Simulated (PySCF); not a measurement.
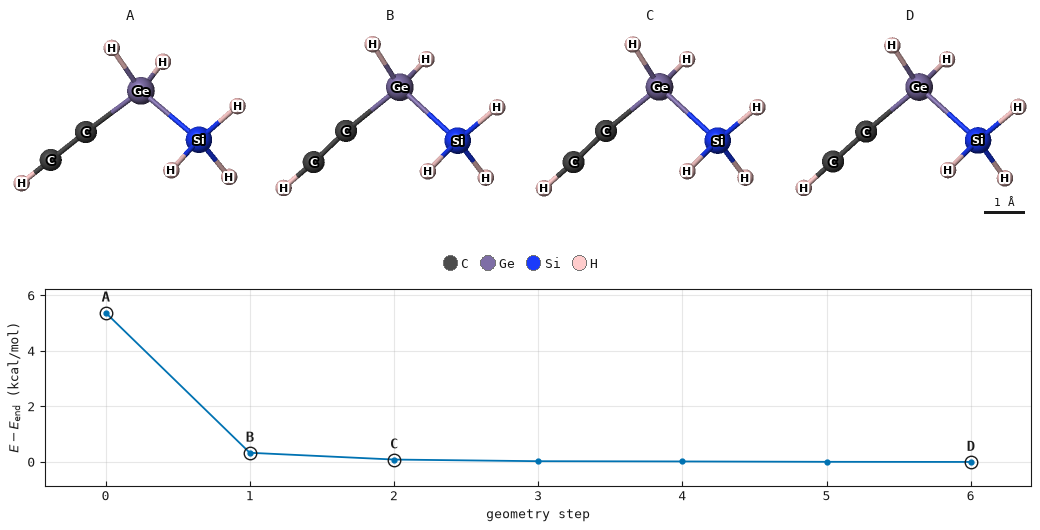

Frames of a relaxation of C2H6GeSi, marked on the history of the run. Style: ball-and-stick. Shown from a free direction.

The start comes from GFN2-xTB. Its atoms were then displaced at random by about 0.01 Å.

Level of theory: PBE0-D3(BJ)/def2-SVP geometry optimisation, gas phase (PySCF 2.14.0, density-fitted response routines). 

> What happens along the run?

After 6 geometry steps the energy has fallen by 5.38 kcal/mol. The largest move after the best rigid fit is that of an H atom, 0.14 Å. By element the largest moves are H 0.14 Å, Ge 0.12 Å, C 0.08 Å, Si 0.03 Å. Near-neighbour distances that change, for instance: Ge–Si 2.286 → 2.383 Å, C–H 1.022 → 1.076 Å, Ge–H 1.511 → 1.539 Å, H–Si 1.471 → 1.495 Å. Among the angles between lasting bonds that change: H–Ge–H 102.4° → 109.1°, Si–Ge–H 116.9° → 111.6°, C–Ge–Si 113.0° → 107.8°. From step 0 to 1: an H atom moves most (0.14 Å), energy −5.05 kcal/mol. From step 1 to 2: an H atom moves most (0.02 Å), energy −0.24 kcal/mol. From step 2 to 6: an H atom moves most (0.04 Å), energy −0.09 kcal/mol.

```tsv
step	E − E(0), kcal/mol
0	0.00
1	-5.05
2	-5.29
3	-5.35
4	-5.36
5	-5.38
6	-5.38
```

The PBE0-D3(BJ)/def2-SVP geometry optimisation behind this (10 atoms in its input) took 33 s of wall time on one thread of Arm Neoverse V1, with a peak memory of 0.44 GiB. The host was shared, so the time is rough.
